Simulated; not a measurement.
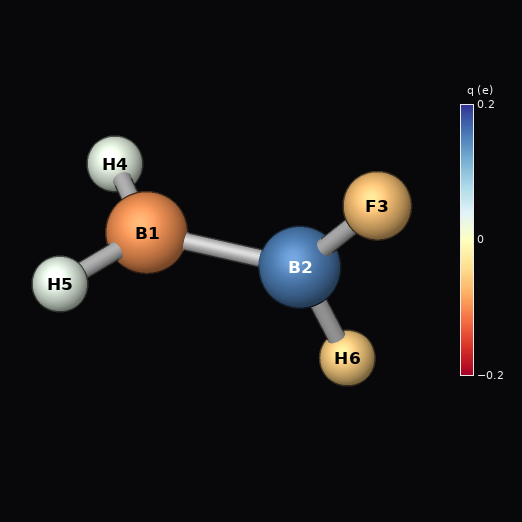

Atoms are coloured by their Mulliken charges. Computed geometry: PBE-D4/def2-SVP optimisation. No frequency run is at hand to confirm it as a minimum. Level of theory: RKS PBE-D4/def2-SVP.

Question: Which atom carries the highest charge (most positive or least negative)?

Answer: B2 (0.15 e).

Question: And the lowest?

Answer: B1 (−0.09 e).

List the Mulliken charges.

| atom | value (e) |
| --- | --- |
| B1 | −0.09 |
| B2 | 0.15 |
| F3 | −0.06 |
| H4 | 0.03 |
| H5 | 0.03 |
| H6 | −0.05 |

Mulliken values depend strongly on the basis set and can even reverse the polarity of a bond.

Time and hardware: the run behind this (6 atoms in its input) took 16 s of wall time on 2 threads of Arm Neoverse V2. The host was shared with other jobs. The program was a development build.
